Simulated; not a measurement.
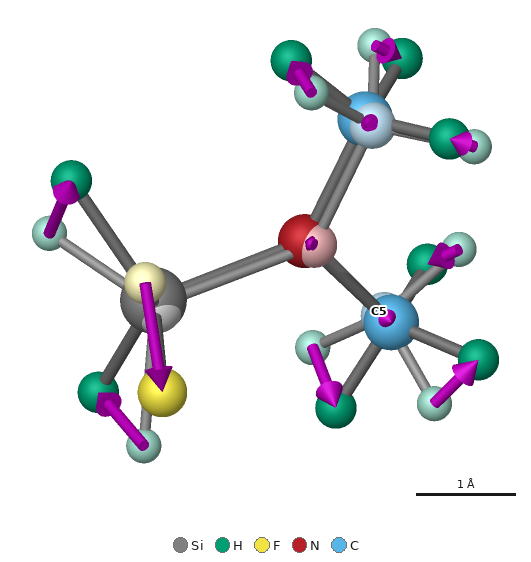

A relaxation of C₂H₈FNSi. The starting structure is drawn faded, the final one solid; purple arrows show the displacements, at their true length. The two geometries are superimposed by the best rigid fit.

The picture is a ball-and-stick view, seen from a free direction.

The run prepares the start of a later molecular dynamics calculation, from a guessed geometry.

All numbers below come from an electronic-structure code, RKS PBE/6-31G. Settings: no spin polarisation; force threshold 0.02 eV/Å; at most 40 steps.

### Describe the change and its energy.

Over 10 accepted moves (11 points after the start) the energy falls by 73.0 kJ/mol. Largest force component: 4.4 eV/Å at the start, 0.0086 eV/Å at the end. The line search rejected the trial step at point 8 of the run, counted from 0. The largest moves after the best rigid fit, 1.13 Å, are those of H and F atoms. By element the largest moves are F 1.13 Å, H 1.13 Å, C 0.19 Å, N 0.12 Å, Si 0.07 Å. Near-neighbour distances that change, for instance: F–Si 1.590 → 1.727 Å, N–Si 1.819 → 1.759 Å, H–Si 1.460 → 1.509 Å, C–H 1.110 → 1.102 Å. Among the angles between lasting bonds that change: H–Si–H 109.5° → 116.8°, F–Si–N 109.5° → 115.6°, C–N–C 120.0° → 115.0°. Among other motions, groups turn about N–Si by about 55°, C–N by about 30°.

Limits of the set-up: the basis has no polarisation functions, which atoms past neon need.

Cost: the PBE/6-31G relaxation behind this (13 atoms in its input) took 51 s (wall time) on one thread of Arm Neoverse V2, with a peak memory of 0.17 GiB. Launch command: `dft run input.yaml --threads 1 --pin off --max-ram 2048MiB --backend cpu --events-out ev --progress --plain --runs-dir out`. The host was shared, so the time is rough. The program was a development build.
